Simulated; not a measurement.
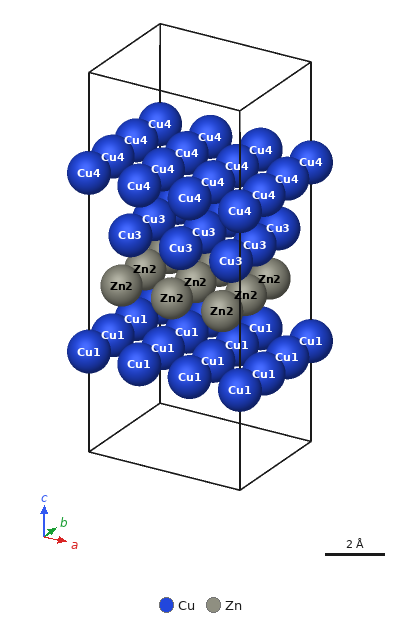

Fig. 1: The structure as given in the input (spheres-only view of the 3 × 3 repeat of the cell, with the vacuum cut short, seen slightly off an axis; atoms are numbered from 1 in the order of the input).

## Single-point calculation, with input and output: ZnCu3

The run: single-point calculation of ZnCu3 (slab, 4 atoms in the cell). Method and program: DFT, PBEsol, plane waves, PAW, no spin polarisation.

Figures and captions count atoms from 1; the log counts them from 0 in places.

### Input
```yaml
crystal:
  lattice:
    - [2.5665139637, 0.0, 0.0]
    - [-1.2832569818, 2.2226662917, 0.0]
    - [0.0, 0.0, 22.2866]
  atoms:
    - { symbol: Cu, position: [0.0, 0.0, 0.3602342432] }
    - { symbol: Zn, position: [0.3333333333, 0.6666666667, 0.4531632598] }
    - { symbol: Cu, position: [0.6666666667, 0.3333333333, 0.5468367274] }
    - { symbol: Cu, position: [0.0, 0.0, 0.639765769] }
  symmetry: { detect: false }
kpoints:
  mp_grid: { grid: [15, 15, 1] }
scf:
  occupations: { method: fermi_dirac, width: 0.1 }
hamiltonian:
  xc: pbesol
  pseudopotentials: { kind: paw }
output:
  forces: true
  stress: true
  eigenvalues: true
efield:
  axis: 3
  amplitude: 0
  dipole_correction: true
```

Run on 1 thread of Intel Xeon (Granite Rapids), 64 GiB of memory available, shared host.

Run as:
```bash
dft run input.yaml --threads 1 --pin off --max-ram 3584MiB --backend cpu --events-out ev --progress --plain --runs-dir out
```

### Log
```
Engine: dft, x86_64-unknown-linux-gnu
Pseudopotentials: kind: paw
Pseudopotential: Cu, paw, valence charge 19, recommended cutoff 420 eV (normal), Cu.paw
Pseudopotential: Zn, paw, valence charge 12, recommended cutoff 420 eV (normal), Zn.paw
Functional definition: PBEsol
  exchange = pbesol_x
  correlation = pbesol_c
Crystal: 4 atoms, lattice volume = 127.134 Å³
Basis set: ecut = 420 eV, 2529 PW (Γ), exchange–correlation on 36×36×300 points (8 copies of the dense FFT grid, shifted against one another)
Bands: 42, of which v1, the nominal top of the filled ones, is band 35 counted from 1 (34 counted from 0)
Symmetry: 1 space group operations
k-points: 113 of 225 (time reversal used)
Non-local potential: Cu, projectors of the file, l = 0: 3, l = 1: 2, l = 2: 3, l = 3: 1
Non-local potential: Zn, projectors of the file, l = 0: 2, l = 1: 2, l = 2: 3, l = 3: 1
PAW form: soft (Blöchl's): semilocal exchange-correlation on the pseudo side does not see the compensation charge
PAW frozen core: Cu, regenerated for the run's functional, and the local potential with it (the file was generated under x = pbe(κ = 0.804, μ = 0.2195149727645171), c = pbe(β = 0.06672455060314922))
PAW frozen core: Zn, regenerated for the run's functional, and the local potential with it (the file was generated under x = pbe(κ = 0.804, μ = 0.2195149727645171), c = pbe(β = 0.06672455060314922))
PAW one-centre angular grid: Cu, 590 points (default); XC on 64 Gauss nodes
PAW one-centre angular grid: Zn, 590 points (default); XC on 64 Gauss nodes
Initial density: superposition of atomic densities (neutral atoms: chi_scale 0, normalization atom), corrected by the library's trained network
Initial wavefunctions: pseudopotential atomic-orbital guess
Functional: x = pbesol(κ = 0.804, μ = 0.12345679012345678), c = pbesol(β = 0.046)
SCF iter   1: F=—  HF=-23046.179502 eV  |F-HF|=—  |Δ(HF+E_count)|=         —  Δρ=1.07e-2  dr2=4.13e-1  ethr=1.77e-3  p=0.015 e·Å  D=2.09e-2 V/Å  ΔV_dip=-0.47 eV  dr2_dipole=1.80e-1  V_vac-E_F(+/−)=4.69/5.16 eV  ⟨swp⟩=10.4  Hψ=24793  notcnv=0  defer=70
efield: sawtooth ramp at fractional position 0.9500 (placed from the atoms, in the widest stretch of the axis that holds none; the zero of the levels goes with the place), width 0.1000; the density the first Hamiltonian is built on has a dipole p = 0.015 e·Å; the dipole correction subtracts the counter field D = 2.09e-2 V/Å, which shifts the + side's vacuum level by -0.47 eV against the − side's; the planar-averaged density in the ramp window peaks in size at 1.0e-4 e/Å³
preconditioner: auto → LDOS  [metal: Δε(μ)=0.083 eV  Ē_g=9.308 eV  σ=0.100 eV  W_gap=0.20  n_scr=16 (ndim 8)  ℏωp=22.1 eV  f_vac=0.579  D(μ)=0.94/eV (n_scr^D=8)  β→1.0]
SCF iter   2: F=—  HF=-23046.304945 eV  |F-HF|=—  |Δ(HF+E_count)|=   1.25e-1  Δρ=2.89e-2  dr2=6.78e-1  ethr=5.98e-4  p=-0.003 e·Å  D=-4.05e-3 V/Å  ΔV_dip=0.09 eV  dr2_dipole=4.56e-2  V_vac-E_F(+/−)=5.17/5.08 eV  ⟨swp⟩=3.2  Hψ=11034  notcnv=0  defer=150
SCF iter   3: F=—  HF=-23046.206044 eV  |F-HF|=—  |Δ(HF+E_count)|=   9.89e-2  Δρ=1.75e-2  dr2=2.64e-1  ethr=5.98e-4  p=-0.001 e·Å  D=-1.02e-3 V/Å  ΔV_dip=0.02 eV  dr2_dipole=2.37e-2  V_vac-E_F(+/−)=5.08/5.05 eV  ⟨swp⟩=2.2  Hψ=6362  notcnv=0  defer=150
SCF iter   4: F=—  HF=-23046.152344 eV  |F-HF|=—  |Δ(HF+E_count)|=   5.37e-2  Δρ=3.28e-3  dr2=9.02e-3  ethr=3.83e-4  p=0.002 e·Å  D=2.29e-3 V/Å  ΔV_dip=-0.05 eV  dr2_dipole=3.00e-4  V_vac-E_F(+/−)=4.92/4.97 eV  ⟨swp⟩=2.0  Hψ=7395  notcnv=0  defer=150
SCF iter   5: F=—  HF=-23046.150951 eV  |F-HF|=—  |Δ(HF+E_count)|=   1.39e-3  Δρ=7.51e-4  dr2=5.78e-4  ethr=1.31e-5  p=0.002 e·Å  D=3.44e-3 V/Å  ΔV_dip=-0.08 eV  dr2_dipole=9.31e-6  V_vac-E_F(+/−)=4.92/5.00 eV  ⟨swp⟩=2.2  Hψ=8144  notcnv=0  defer=147
SCF iter   6: F=—  HF=-23046.150955 eV  |F-HF|=—  |Δ(HF+E_count)|=   4.28e-6  Δρ=2.43e-4  dr2=6.64e-5  ethr=8.38e-7  p=0.002 e·Å  D=2.85e-3 V/Å  ΔV_dip=-0.06 eV  dr2_dipole=2.01e-6  V_vac-E_F(+/−)=4.93/4.99 eV  ⟨swp⟩=2.0  Hψ=6958  notcnv=0  defer=147
SCF iter   7: F=—  HF=-23046.150986 eV  |F-HF|=—  |Δ(HF+E_count)|=   3.07e-5  Δρ=1.83e-4  dr2=2.66e-5  ethr=9.63e-8  p=0.002 e·Å  D=2.50e-3 V/Å  ΔV_dip=-0.06 eV  dr2_dipole=1.97e-7  V_vac-E_F(+/−)=4.93/4.99 eV  ⟨swp⟩=2.1  Hψ=7264  notcnv=0  defer=147
SCF iter   8: F=—  HF=-23046.150984 eV  |F-HF|=—  |Δ(HF+E_count)|=   2.52e-6  Δρ=5.36e-5  dr2=2.58e-6  ethr=3.85e-8  p=0.002 e·Å  D=2.40e-3 V/Å  ΔV_dip=-0.05 eV  dr2_dipole=9.07e-9  V_vac-E_F(+/−)=4.94/4.99 eV  ⟨swp⟩=2.0  Hψ=7183  notcnv=0  defer=147
SCF iter   9: F=—  HF=-23046.150984 eV  |F-HF|=—  |Δ(HF+E_count)|=   8.46e-7  Δρ=1.43e-5  dr2=3.35e-7  ethr=3.74e-9  p=0.002 e·Å  D=2.37e-3 V/Å  ΔV_dip=-0.05 eV  dr2_dipole=2.65e-9  V_vac-E_F(+/−)=4.94/4.99 eV  ⟨swp⟩=2.3  Hψ=7422  notcnv=0  defer=147
SCF iter  10: F=—  HF=-23046.150985 eV  |F-HF|=—  |Δ(HF+E_count)|=   7.61e-7  Δρ=1.37e-5  dr2=1.86e-7  ethr=1.45e-10  p=0.002 e·Å  D=2.34e-3 V/Å  ΔV_dip=-0.05 eV  dr2_dipole=1.57e-9  V_vac-E_F(+/−)=4.94/4.99 eV  ⟨swp⟩=14.0  Hψ=24522  notcnv=0
SCF iter  11: F=-23046.150985 eV  HF=-23046.150985 eV  |F-HF|=7.06e-9  |Δ(HF+E_count)|=   1.63e-7  Δρ=2.85e-6  dr2=1.42e-8  ethr=1.45e-10  p=0.002 e·Å  D=2.34e-3 V/Å  ΔV_dip=-0.05 eV  dr2_dipole=6.44e-11  V_vac-E_F(+/−)=4.94/4.99 eV  ⟨swp⟩=6.5  Hψ=20737  notcnv=0
SCF 1 converged in 11 iterations: F = -23046.150985 eV  dr2 = 1.42e-8
  greatest PAW one-centre occupation: 1.000 electrons in one spin orbital (limit 2), on the Cu atom at site 3 (counted from 0), in its partial waves of l = 0
```

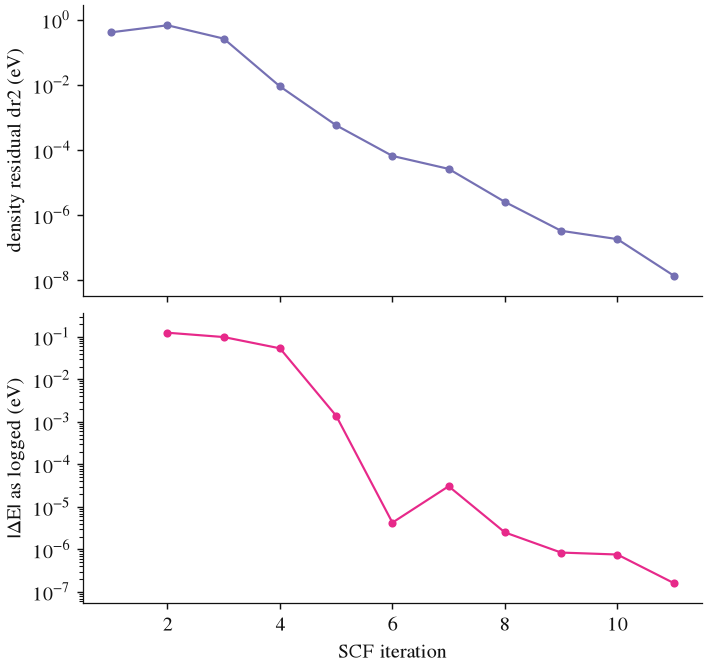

Fig. 2: Convergence of the self-consistent field: density residual dr2 and size of the energy change against the SCF iteration. The residual falls almost steadily, with no more than small rises.

```
SCF converged after 11 iterations
Free energy (F): -23046.150985 eV
Harris-Foulkes:  -23046.150985 eV  (|F-HF|=7.06e-9)
Internal energy: -23046.118043 eV  (E = F + TS)
E sigma→0 (E₀):  -23046.134514 eV
Entropy (-TS):   -0.032942 eV (-8.236 meV/atom)
Fermi energy:    2.966978 eV
Dipole field:    D = 0.002349 V/Å  (p = 0.001650 e·Å, saw-weighted, corrected)
Work function:   Φ+ = 4.9400 eV   Φ− = 4.9924 eV
Levels:          The Fermi level and band energies are counted from a zero that moves with the ramp; work functions are not
--- Per-component energies (eV) ---
  E_band       = -1908.162733
  E_kinetic    = 1032.285955
  E_local      = -123024.880913  (includes V_loc(G=0)·N_el)
  E_nonlocal   = 1789.849630
  E_hartree    = 60218.743079
  E_xc         = -402.402910
  E_vxc        = -398.087512  (∫ρ·V_xc dr)
  E_paw        = -6669.733574  (= ΣΔE_a)
  E_vpaw       = -1744.823866  (= ΣTr[D̂ρ^β])
  E_aug_tail   = 0.000419  (compensation charges beyond the density's cutoff)
  E_efield     = 0.000002  (sawtooth field / dipole correction)
  E_vefield    = -0.017157  (∫n·V_field dr)
  E_ewald      = 44008.604306
  E_core_change = 1.415961  (= ΣΔE_core)
  E_smearing   = -0.032942  (= −TS)
  E_closure    = -0.000000  (closes the sum)
  Σ components = -23046.150985   (vs F -23046.150985, Δ=0.00e0)
--- Forces (eV/Å), atoms counted from 1 ---
  atom   1  Cu    -0.00000011    -0.00000008    -0.09519320
  atom   2  Zn    -0.00000002    -0.00000001     0.09339363
  atom   3  Cu     0.00000016     0.00000006     0.25448672
  atom   4  Cu     0.00000011     0.00000004    -0.25269187
  max |Σ_I F_I| component: 4.72e-6 eV/Å
--- Stress (GPa, compression-positive) ---
       -1.748003      -0.000000      -0.000000
       -0.000000      -1.748003      -0.000000
       -0.000000      -0.000000      -0.406295
  P = ⅓ Tr σ = -1.3008 GPa (-13.008 kbar)
--- Band table (eV; the first three rows and the last of 113) ---
  k-point 0: bands = ["-109.5258", "-109.2686", "-108.9780", "-67.0819", "-66.9929", "-66.9929", "-66.7854", "-66.7590", "-66.7590", "-66.4856", "-66.4856", "-66.4608", "-7.6099", "-5.5727", "-4.9966", "-4.9126", "-4.9126", "-4.3079", "-4.3079", "-3.2961", "-1.8643", "-0.4691", "-0.1371", "-0.1371", "0.0686", "0.1381", "0.1381", "0.2694", "0.2694", "0.7008", "0.7008", "0.9120", "0.9120", "1.2981", "1.2981", "1.4179", "2.4177", "6.9984", "7.6030", "8.5618", "8.7265", "10.6130"]
  k-point 1: bands = ["-109.5255", "-109.2682", "-108.9776", "-67.0815", "-66.9963", "-66.9938", "-66.7849", "-66.7624", "-66.7598", "-66.4890", "-66.4865", "-66.4604", "-7.4692", "-5.5049", "-4.9433", "-4.9316", "-4.8753", "-4.3207", "-4.3157", "-3.1483", "-1.7854", "-0.4378", "-0.1853", "-0.0888", "0.0231", "0.1040", "0.1867", "0.2759", "0.2986", "0.7035", "0.7043", "0.7604", "0.9022", "1.1075", "1.2950", "1.6793", "2.7422", "7.1056", "7.7368", "8.6936", "8.8567", "10.7514"]
  k-point 2: bands = ["-109.5244", "-109.2672", "-108.9766", "-67.0802", "-67.0061", "-66.9962", "-66.7838", "-66.7720", "-66.7623", "-66.4987", "-66.4889", "-66.4593", "-7.0571", "-5.3457", "-4.9895", "-4.8702", "-4.7684", "-4.3374", "-4.1937", "-2.7469", "-1.5632", "-0.3960", "-0.2829", "-0.0698", "0.0205", "0.0486", "0.2572", "0.3251", "0.3588", "0.4960", "0.7136", "0.7418", "0.8747", "0.9476", "1.2857", "2.1299", "3.4692", "7.4318", "8.1383", "9.0894", "9.2477", "11.1647"]
  k-point 112: bands = ["-109.5174", "-109.2602", "-108.9696", "-67.0720", "-67.0678", "-67.0141", "-66.8335", "-66.7801", "-66.7763", "-66.5598", "-66.5068", "-66.4525", "-5.7479", "-5.3417", "-4.6873", "-4.5122", "-4.1079", "-2.1054", "-1.6028", "-1.3047", "-1.0711", "-0.8016", "-0.3903", "-0.0987", "0.1432", "0.4807", "0.6160", "0.6566", "1.0075", "1.0893", "1.1771", "1.4110", "1.5721", "2.3601", "3.4767", "4.5222", "6.1967", "7.9939", "8.9087", "9.7655", "11.0381", "12.3447"]
```

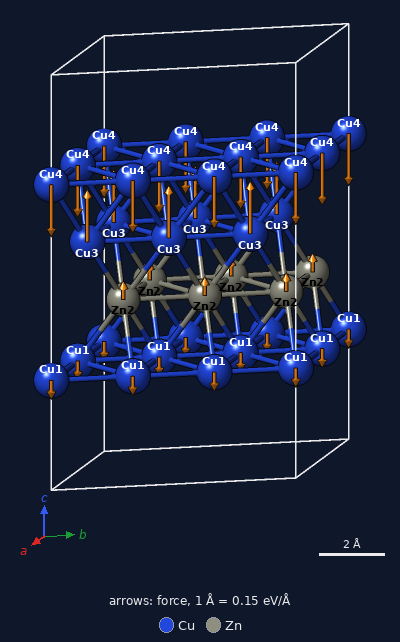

Fig. 3: Forces on the atoms as orange arrows (ball-and-stick view of the 2 × 3 repeat of the cell, with the vacuum cut short, seen slightly off an axis; atoms are numbered from 1 in the order of the input). The largest act on Cu3, Cu4 (0.25 eV/Å); Cu1 (0.10 eV/Å); Zn2 (0.09 eV/Å). The geometry is not a stationary point of this energy.

### Results in brief

| quantity | value |
| --- | --- |
| outcome | converged |
| electrons treated | 69 |
| free energy | −23046.1510 eV |
| Fermi energy | 2.967 eV |
| largest force (length of the vector) | 0.254 eV/Å |
| wall time | 33 s |
| peak memory | 0.68 GiB |

### Remarks

Settings chosen away from the usual ones: hamiltonian.xc = "pbesol", crystal.symmetry = {"detect": false}.
